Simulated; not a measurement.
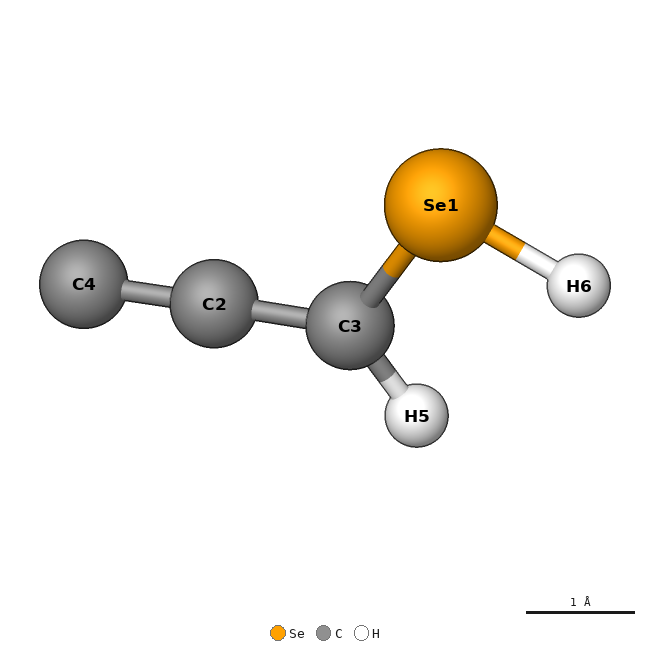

The atoms are numbered. Computed geometry: PBE-D4/def2-SVP optimisation. No frequency run is at hand to confirm it as a minimum.

Describe the coordination of atom 1.

Se1 has 2 neighbours (C3 at 1.88, H6 at 1.49 Å); the arrangement is bent.

How are the neighbours of atom 2 arranged?

C2 has 2 neighbours (C3 at 1.35, C4 at 1.29 Å); the arrangement is linear.

How are the neighbours of atom 3 arranged?

C3 has 3 neighbours (Se1 at 1.88, C2 at 1.35, H5 at 1.11 Å); the arrangement is trigonal planar.

Run time: the calculation behind this (6 atoms in its input) took 23 s of wall time on 2 threads of Arm Neoverse V2. The host was shared, and the program was a development build.
